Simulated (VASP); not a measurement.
# ZrB2: structure and properties in VASP

What structure does ZrB2 take at this level, and what are its properties? The steps: full relaxation (r2SCAN), single point with fields (r2SCAN), band structure (r2SCAN), total and projected DOS (r2SCAN), zone-centre phonons (r2SCAN), field gradients at the nuclei (r2SCAN), band structure (r2SCAN + SOC) and ionic relaxation at fixed cell (r2SCAN), changed input. The start is a cell from a database of measured crystal structures.

Program: VASP 6.6.1. Level of theory: r2SCAN; plane waves and PAW (Zr_sv, B), in the first sound run; inputs show where later runs differ. Results are calculated unless marked as measured.

## 1. The structure

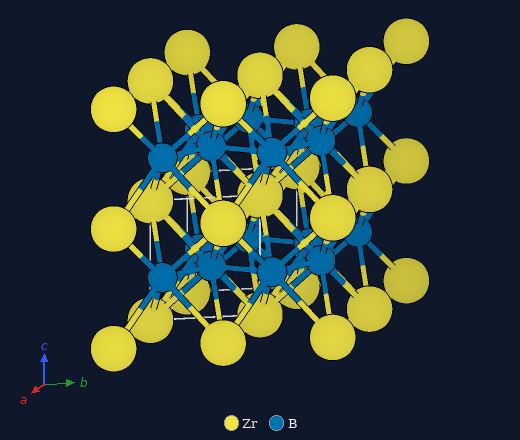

Start, viewed slightly off an axis; zirconium yellow, boron blue. 2×2×2 cells are drawn. Some periodic images of atoms are drawn too.

As a file:

```cif
data_structure
_symmetry_space_group_name_H-M 'P 1'
_symmetry_Int_Tables_number 1
_cell_length_a 3.1700
_cell_length_b 3.1700
_cell_length_c 3.5330
_cell_angle_alpha 90.000
_cell_angle_beta 90.000
_cell_angle_gamma 120.000
_cell_volume 30.75
loop_
_atom_site_label
_atom_site_type_symbol
_atom_site_fract_x
_atom_site_fract_y
_atom_site_fract_z
_atom_site_occupancy
Zr1 Zr 0.00000 0.00000 0.00000 1
B2 B 0.33333 0.66667 0.50000 1
B3 B 0.66667 0.33333 0.50000 1
```

## 2. Full relaxation (r2SCAN)

Properties are meant for the cell that this level of theory prefers, so cell and atoms are relaxed first (ISIF = 3) until forces and stress are small; EDIFFG sets the threshold. r2SCAN adds the kinetic-energy density, costs more than a GGA and is run with LASPH.

File INCAR:

```
SYSTEM = ZrB2
PREC = Accurate
ENCUT = 420
EDIFF = 1E-06
NELM = 100
ISMEAR = 0
SIGMA = 0.05
LREAL = .FALSE.
ALGO = Normal
METAGGA = R2SCAN
LASPH = .TRUE.
NBANDS = 15
LORBIT = 11
LWAVE = .FALSE.
LCHARG = .FALSE.
KPAR = 2
IBRION = 2
NSW = 60
ISIF = 3
EDIFFG = -0.01
```

File POSCAR:

```
ZrB2
1.0
    3.1700000000      0.0000000000      0.0000000000
   -1.5850000000      2.7453005300      0.0000000000
    0.0000000000      0.0000000000      3.5330000000
Zr B
1 2
Direct
    0.0000000000      0.0000000000      0.0000000000
    0.3333333333      0.6666666667      0.5000000000
    0.6666666667      0.3333333333      0.5000000000
```

File KPOINTS:

```
Automatic mesh
0
Gamma
7 7 6
0 0 0
```

Potentials, in the order of the species: Zr_sv and B (PBE family, release 64).

On the command line:

```console
> mpirun -np 2 vasp_std
```

The program printed:

```text
[banner, memory and clock lines left out]
running    2 mpi-ranks, on    1 nodes
 distrk:  each k-point on    1 cores,    2 groups
 distr:  one band on    1 cores,    1 groups

 POSCAR found type information on POSCAR ZrB
 POSCAR found :  2 types and       3 ions
|                                                                             |
|               ----> ADVICE to this user running VASP <----                  |
|                                                                             |
|     You enforced a specific xc type in the INCAR file but a different       |
|     [... a line on the potential file left out ...]
|     I HOPE YOU KNOW WHAT YOU ARE DOING!                                     |
|                                                                             |

 LDA part: xc-table for (None), standard interpolation
 POSCAR, INCAR and KPOINTS ok, starting setup
 FFT: planning ... GRIDC
 FFT: planning ... GRID_SOFT
 FFT: planning ... GRID
 WAVECAR not read
 entering main loop
       N       E                     dE             d eps       ncg     rms          rms(c)
DAV:   1     0.679297817953E+02    0.67930E+02   -0.88326E+03   960   0.104E+03
DAV:   2    -0.454766969216E+02   -0.11341E+03   -0.10972E+03  1212   0.288E+02
DAV:   3    -0.493814745300E+02   -0.39048E+01   -0.38800E+01  1571   0.441E+01
DAV:   4    -0.494283387275E+02   -0.46864E-01   -0.46859E-01  1073   0.504E+00
DAV:   5    -0.494294452095E+02   -0.11065E-02   -0.11064E-02  1534   0.504E-01    0.235E+01
DAV:   6    -0.406782356628E+02    0.87512E+01   -0.65997E+00  1313   0.210E+01    0.742E+00
DAV:   7    -0.406074144692E+02    0.70821E-01   -0.74227E-01  1187   0.664E+00    0.185E+00
DAV:   8    -0.406205895023E+02   -0.13175E-01   -0.45380E-02  1175   0.179E+00    0.112E+00
DAV:   9    -0.406263270302E+02   -0.57375E-02   -0.82917E-03  1329   0.898E-01    0.949E-02
DAV:  10    -0.406266468442E+02   -0.31981E-03   -0.39872E-04  1179   0.171E-01    0.512E-02
DAV:  11    -0.406266932520E+02   -0.46408E-04   -0.61594E-05  1177   0.775E-02    0.124E-02
DAV:  12    -0.406266932958E+02   -0.43825E-07   -0.14246E-06   902   0.113E-02
   1 F= -.40626693E+02 E0= -.40626405E+02  d E =-.406267E+02
 curvature:   0.00 expect dE= 0.000E+00 dE for cont linesearch  0.000E+00
 trial: gam= 0.00000 g(F)=  0.264E-48 g(S)=  0.248E-02 ort = 0.000E+00 (trialstep = 0.100E+01)
 search vector abs. value=  0.248E-02
 bond charge predicted
       N       E                     dE             d eps       ncg     rms          rms(c)
DAV:   1    -0.406332912336E+02   -0.65980E-02   -0.29619E-01  1086   0.543E+00    0.102E+00
DAV:   2    -0.406279353560E+02    0.53559E-02   -0.18383E-02  1114   0.142E+00    0.319E-01
DAV:   3    -0.406269838050E+02    0.95155E-03   -0.50448E-03  1513   0.562E-01    0.113E-01
DAV:   4    -0.406270520274E+02   -0.68222E-04   -0.22337E-04  1170   0.124E-01    0.357E-02
DAV:   5    -0.406270975158E+02   -0.45488E-04   -0.18401E-04  1501   0.907E-02    0.332E-02
DAV:   6    -0.406271030045E+02   -0.54887E-05   -0.65111E-06  1422   0.230E-02    0.951E-03
DAV:   7    -0.406271023947E+02    0.60986E-06   -0.15535E-06   879   0.105E-02
   2 F= -.40627102E+02 E0= -.40626813E+02  d E =-.409099E-03
[...]
3 F= -.40627432E+02 E0= -.40627144E+02  d E =-.738900E-03
[...]
4 F= -.40627525E+02 E0= -.40627235E+02  d E =-.926613E-04
 trial-energy change:   -0.000093  1 .order   -0.000090   -0.000284    0.000104
 step:   0.6724(harm=  0.6724)  dis= 0.00000  next Energy=   -40.627536 (dE=-0.104E-03)
 bond charge predicted
       N       E                     dE             d eps       ncg     rms          rms(c)
DAV:   1    -0.406275643863E+02   -0.40192E-04   -0.18058E-03  1037   0.400E-01    0.448E-02
DAV:   2    -0.406275420836E+02    0.22303E-04   -0.68986E-05  1114   0.781E-02    0.169E-02
DAV:   3    -0.406275380110E+02    0.40726E-05   -0.19452E-05  1469   0.366E-02    0.106E-02
DAV:   4    -0.406275379786E+02    0.32426E-07   -0.11139E-06   787   0.956E-03
   5 F= -.40627538E+02 E0= -.40627249E+02  d E =-.105782E-03
 curvature:  -0.38 expect dE=-0.435E-06 dE for cont linesearch -0.172E-06
 trial: gam= 0.00000 g(F)=  0.377E-48 g(S)=  0.115E-05 ort =-0.126E-04 (trialstep = 0.870E+00)
 search vector abs. value=  0.115E-05
 reached required accuracy - stopping structural energy minimisation
```

Elapsed: 57 s, on 2 MPI ranks of Intel Xeon Platinum 8259CL at 2.50GHz (Skylake/Cascade Lake), shared host; peak memory 0.27 GiB.

Lines that name or quote the potential files are left out of all logs, and their timing lines are given in words.

From OUTCAR (step 2):

```text
ion  position               nearest neighbor table
   1  0.000  0.000  0.000-   2 2.54   3 2.54   2 2.54   3 2.54   3 2.54   3 2.54   2 2.54   2 2.54
                             3 2.54   3 2.54   2 2.54   2 2.54
   2  0.333  0.667  0.500-   3 1.83   3 1.83   3 1.83   1 2.54   1 2.54   1 2.54   1 2.54   1 2.54
                             1 2.54
   3  0.667  0.333  0.500-   2 1.83   2 1.83   2 1.83   1 2.54   1 2.54   1 2.54   1 2.54   1 2.54
                             1 2.54

  LATTYP: Found a hexagonal cell.
 ALAT       =     3.1700000000
 C/A-ratio  =     1.1145110410

 Subroutine GETGRP returns: Found 24 space group operations
 (whereof 24 operations were pure point group operations)

The static configuration has the point symmetry D_6h.

 Found     32 irreducible k-points:

   k-points           NKPTS =     32   k-points in BZ     NKDIM =     32   number of bands    NBANDS=     15

   dimension x,y,z NGX =    24 NGY =   24 NGZ =   24
   dimension x,y,z NGXF=    48 NGYF=   48 NGZF=   48

   ENCUT  =  420.0 eV  30.87 Ry    5.56 a.u.   5.30  5.30  5.90*2*pi/ulx,y,z

   NELECT =      18.0000    total number of electrons

 k-points in reciprocal lattice and weights: Automatic mesh
   0.00000000  0.00000000  0.00000000       0.003
   0.14285714  0.00000000  0.00000000       0.020
   0.28571429  0.00000000  0.00000000       0.020
   0.42857143  0.00000000  0.00000000       0.020
   0.14285714  0.14285714  0.00000000       0.020
   0.28571429  0.14285714  0.00000000       0.041
   0.42857143  0.14285714  0.00000000       0.020
   0.28571429  0.28571429  0.00000000       0.020
   0.00000000  0.00000000  0.16666667       0.007
[...]
0.42857143  0.14285714  0.50000000       0.020
   0.28571429  0.28571429  0.50000000       0.020

 average (electrostatic) potential at core
       1 -78.0841       2 -23.1945       3 -23.1945

 E-fermi :  10.3660

 k-point     1 :       0.0000    0.0000    0.0000
  band No.  band energies     occupation
    ...
      5      -3.0282      2.00000
      6       7.8545      2.00000
      7       7.8545      2.00000
      8       7.9146      2.00000
      9       7.9481      2.00000
     10      14.2053      0.00000
     11      14.2053      0.00000
     12      14.9747      0.00000
     13      14.9747      0.00000
     14      15.5730      0.00000
    ...

 k-point     2 :       0.1429    0.0000    0.0000
  band No.  band energies     occupation
    ...
      5      -2.6036      2.00000
      6       6.6737      2.00000
      7       7.5616      2.00000
      8       7.8241      2.00000
      9       8.2813      2.00000
     10      13.3573      0.00000
     11      13.9507      0.00000
     12      14.1334      0.00000
     13      14.6848      0.00000
     14      16.9066      0.00000
    ...

 k-point     3 :       0.2857    0.0000    0.0000
  band No.  band energies     occupation
    ...
      5      -1.4469      2.00000
      6       4.4886      2.00000
      7       6.9025      2.00000
      8       7.6085      2.00000
      9       8.4639      2.00000
     10      13.0255      0.00000
     11      13.4445      0.00000
     12      14.0682      0.00000
     13      14.4517      0.00000
     14      17.1959      0.00000
    ...

  Total        0.0056962      0.0056962      0.0025777      0.0000000     -0.0000000      0.0000000
  in kB        0.2956642      0.2956642      0.1337948      0.0000000     -0.0000000      0.0000000
  external PRESSURE =       0.2417077 kB  Pullay stress =       0.0000000 kB

  energy-cutoff  :      420.00
  volume of cell :       30.87
      direct lattice vectors                 reciprocal lattice vectors
     3.169045325  0.000000000 -0.000000000     0.315552445  0.182184289  0.000000000
    -1.584522662  2.744473757  0.000000000     0.000000000  0.364368578  0.000000000
     0.000000000 -0.000000000  3.549041946     0.000000000 -0.000000000  0.281766182

 POSITION                                       TOTAL-FORCE (eV/Angst)
 -----------------------------------------------------------------------------------
     -0.00000      0.00000      0.00000        -0.000000      0.000000      0.000000
     -0.00000      1.82965      1.77452        -0.000000      0.000000      0.000000
      1.58452      0.91482      1.77452         0.000000     -0.000000      0.000000
 -----------------------------------------------------------------------------------
    total drift:                               -0.000000      0.000000     -0.000000

  FREE ENERGIE OF THE ION-ELECTRON SYSTEM (eV)
  ---------------------------------------------------
  free  energy   TOTEN  =       -40.6275379786 eV

  energy  without entropy=      -40.6269596851  energy(sigma->0) =      -40.62724883

 reached required accuracy - stopping structural energy minimisation

 total charge
# of ion       s       p       d       tot
------------------------------------------
    1        2.164   6.034   1.727   9.924
    2        0.680   1.237   0.000   1.917
    3        0.680   1.237   0.000   1.917
--------------------------------------------------
tot          3.523   8.508   1.727  13.758

[... 3 further parts left out ...]
```

CONTCAR:

```
ZrB2
   1.00000000000000
     3.1690453248468136    0.0000000000000000   -0.0000000000000000
    -1.5845226624234068    2.7444737570649762    0.0000000000000000
     0.0000000000000000   -0.0000000000000000    3.5490419464720189
  Zr              B
     1     2
Direct
     0.0000000000000000    0.0000000000000000    0.0000000000000000
     0.3333333332999970    0.6666666667000030    0.5000000000000000
     0.6666666667000030    0.3333333332999970    0.5000000000000000
```

The k-mesh is coarse for a metal. The PAW data sets were made with PBE, which is usual practice but a small mismatch for other functionals. The run keeps the 24 symmetry operations of its start, so it cannot find a distortion of lower symmetry.

Relaxation path:

```csv
step,energy less that of the first step (eV),largest force (eV/Å),pressure (GPa),volume (Å³)
1,0.0000,0.0000,0.89,30.75
2,-0.0004,0.0000,-1.04,31.00
3,-0.0007,0.0000,-0.27,30.90
4,-0.0008,0.0000,0.11,30.86
5,-0.0008,0.0000,0.02,30.87
```

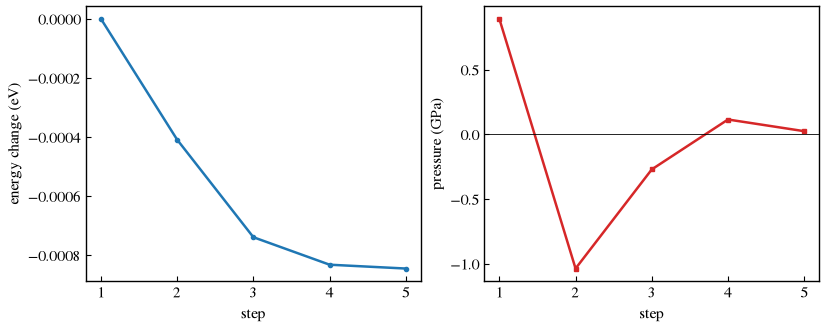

Energy and pressure along the relaxation.

```csv
"conventional cell, symmetrised",before,after,change
a (Å),3.170,3.169,-0.0 %
b (Å),3.170,3.169,-0.0 %
c (Å),3.533,3.549,+0.5 %
volume (Å³/atom),10.25,10.29,+0.4 %
```

The relaxed structure:

```xyz
3
Lattice="3.1690 0.0000 0.0000 -1.5845 2.7445 0.0000 0.0000 0.0000 3.5490" Properties=species:S:1:pos:R:3 pbc="T T T"
Zr    0.0000    0.0000    0.0000
B     0.0000    1.8296    1.7745
B     1.5845    0.9148    1.7745
```

Numbers from this step:

```yaml
electrons: 18
bands: 15
irreducible_k_points: 32
symmetry_operations: 24
free_energy_toten: -40.63 eV
energy_at_zero_smearing: -40.63 eV
fermi_energy: 10.37 eV
pressure: 0.02417 GPa
metallic: yes
scf_cycles_over_all_ionic_steps: 36
```

It ends with forces that vanish by symmetry and a pressure of 0.02 GPa. The volume lies +0.4 % from that of the database's start.

(Part 1 of 5 ends here.)

[Lines on the potential files, build, host, timing and source positions are cut from VASP's logs without a mark.]

[Logs are printed without paths, hosts, clocks, repeated set-up lines and the standing remarks that a program may print on its own settings, such as how far it seeks lower states.]

[Hosts, paths, dates, database ids (printed as entryN), source tags and the programs' standing remarks are cut or masked in the printed files.]

[A measured line is paired with the nearest computed mode of its activity, which favours agreement.]

[In band tables of VASP the shares of atoms and orbitals are scaled to a sum of 1 inside the atoms' spheres.]
